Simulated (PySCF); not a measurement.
```xyz
12
charge 0, multiplicity 1
Si   -0.9773   -0.1140    1.2595
C    -0.3433   -0.8430   -0.3536
H    -1.5989    1.2201    1.0435
H    -2.0069   -1.0305    1.8198
H     0.1164    0.0325    2.2570
C     1.2584    1.0708   -0.6980
C     0.7080   -0.0712   -1.0861
H     0.0268   -1.8548   -0.1403
H    -1.2083   -0.9997   -1.0117
H     0.9784    1.5656    0.2274
H     2.0183    1.5600   -1.2959
H     1.0407   -0.5084   -2.0266
```

Work out the structure from the coordinates.

It has 12 atoms: 3 carbon, 8 hydrogen and 1 silicon (C₃H₈Si). Coordination: 1 Si tetrahedral; 1 C tetrahedral; 2 C trigonal planar.

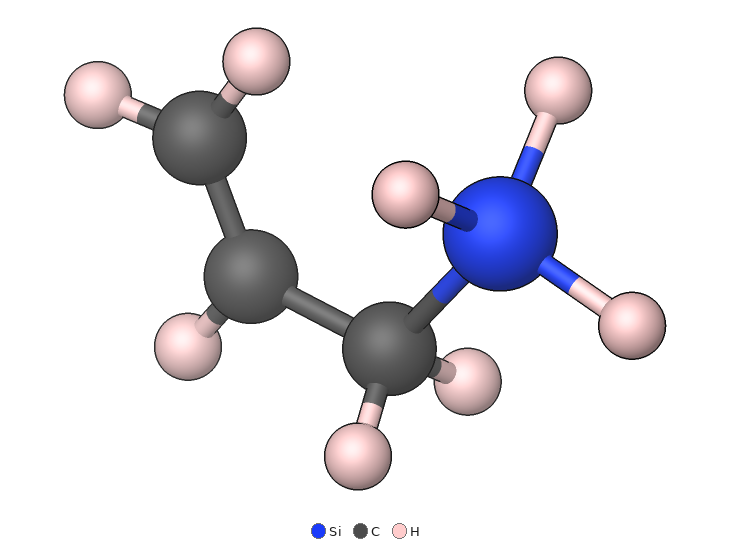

The picture comes from a calculation with PySCF.

The B3LYP-D4/6-31G run behind this (12 atoms in its input) took 3.2 s of wall time on 4 threads of Arm Neoverse V2. The host was shared with other jobs, which can slow a run.
